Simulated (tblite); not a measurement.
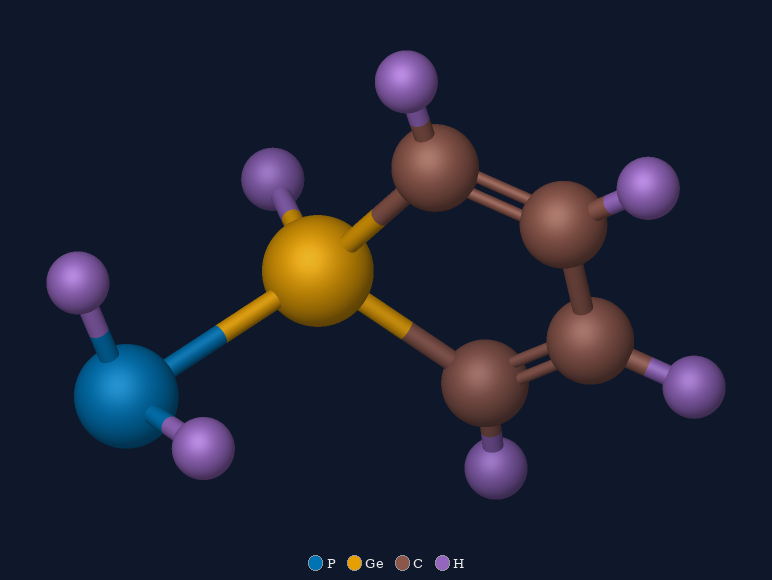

Ball-and-stick drawing of a structure. Multiple sticks mark multiple bonds (one Kekulé form).

The geometry was computed by an optimisation with GFN2-xTB. A GFN2-xTB frequency run at this geometry shows a minimum.

What does the picture show?

The molecule is C4H7GeP. Its SMILES string is `[PH2][GeH]1[CH]=CC=[CH]1`. Among its groups: alkene. This geometry has C1 symmetry. Coordination, clear cases only: 1 P trigonal pyramidal; 4 C trigonal planar.

Time and hardware: the GFN2-xTB harmonic vibrations run behind this (13 atoms in its input) took 0.67 s on one thread of Arm Neoverse N1, with a peak memory of 0.18 GiB. The host was shared with other jobs.
